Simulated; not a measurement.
**Run report: BSiH4OF, single-point calculation**

- system: BSiH4OF, multiplicity 3, SMILES B[SiH](O)F
- method: UKS wB97X-D/6-31G*

The geometry comes from this level: PBE0-D4/def2-TZVP.

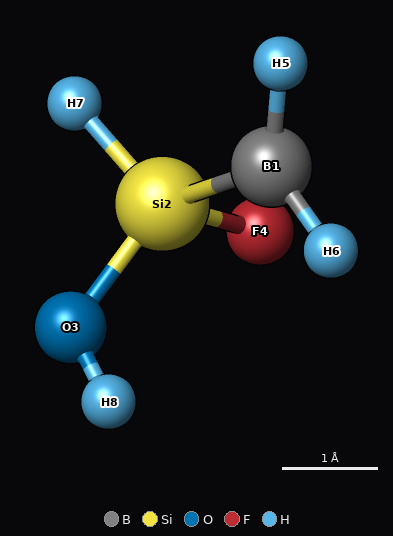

Figure 1. The input geometry (ball-and-stick view, seen at a tilt; atoms are numbered from 1 in the order of the input). Bond lengths as drawn: B–H 1.19 to 1.20 Å, B–Si 2.02 Å, F–Si 1.61 Å, H–O 0.96 Å, H–Si 1.48 Å and O–Si 1.64 Å.

**Input file**
```yaml
crystal:
  periodic: [false, false, false]
  atoms:
    - {symbol: B, position_ang: [-1.305102, 0.293313, 0.268484]}
    - {symbol: Si, position_ang: [0.577899, -0.423890, 0.214759]}
    - {symbol: O, position_ang: [1.578207, 0.593831, -0.592736]}
    - {symbol: F, position_ang: [0.472964, -1.838452, -0.539240]}
    - {symbol: H, position_ang: [-1.952194, 0.377831, 1.269372]}
    - {symbol: H, position_ang: [-1.820907, 0.667160, -0.745961]}
    - {symbol: H, position_ang: [1.263040, -0.672120, 1.502121]}
    - {symbol: H, position_ang: [1.278092, 0.945327, -1.432698]}
basis:
  gaussian: {orbitals: "6-31G*", fitting: {mean_field: cc-pVTZ-jkfit}, nuclear_model: gaussian}
magnetization: {spin_polarized: true, initial_magnetization: 2}
hamiltonian: {xc: {name: wB97X-D}}
output: {forces: true}
```

Launched with:
```bash
dft run in.yaml --threads 2 --pin off --events-out ev --progress --plain --max-ram 4352MiB
```

**What the program printed**
```
Error: YAML parse error: error: line 15 column 19: hamiltonian.xc: no functional is named "wB97X-D"; the names, which are not case-sensitive, are SVWN5, SPW92, PBE, PBE0, PBEsol, revPBE, revPBE0, RPBE, rPW86-PBE, HSE06, wPBEh, LC-wPBE, HISS, HF, BLYP, B3LYP, B3LYP5, BHLYP, CAM-B3LYP, r2SCAN, r2SCANh, r2SCAN0, r2SCAN50, B97, wB97, wB97X, wB97X-V, B97M-V, wB97M-V, B2PLYP, B2GP-PLYP, PBE0-DH, PBE-QIDH
  --> <input>:15:19
   |
13 |   gaussian: {orbitals: "6-31G*", fitting: {mean_field: cc-pVTZ-jkfit}, nuclear_mode…
14 | magnetization: {spin_polarized: true, initial_magnetization: 2}
15 | hamiltonian: {xc: {name: wB97X-D}}
   |                   ^ hamiltonian.xc: no functional is named "wB97X-D"; the names, which are not case-sensitive, are SVWN5, SPW92, PBE, PBE0, PBEsol, revPBE, revPBE0, RPBE, rPW86-PBE, HSE06, wPBEh, LC-wPBE, HISS, HF, BLYP, B3LYP, B3LYP5, BHLYP, CAM-B3LYP, r2SCAN, r2SCANh, r2SCAN0, r2SCAN50, B97, wB97, wB97X, wB97X-V, B97M-V, wB97M-V, B2PLYP, B2GP-PLYP, PBE0-DH, PBE-QIDH
16 | output: {forces: true}
   |
```

**What the run reported**

| quantity | value |
| --- | --- |
| outcome | refused by the program |
| hardware | 2 threads of Arm Neoverse V1, 23 GiB of memory available, shared host |

**Diagnosis**

A setting was made wrong on purpose: method. The program refused the input: “YAML parse error: error: line 15 column 19: hamiltonian.xc: no functional is named "wB97X-D" …”

Timing: the run behind this (8 atoms in its input) lasted 0.05 s of wall time on 2 threads of Arm Neoverse V1. The machine was shared, and the program was a development build.
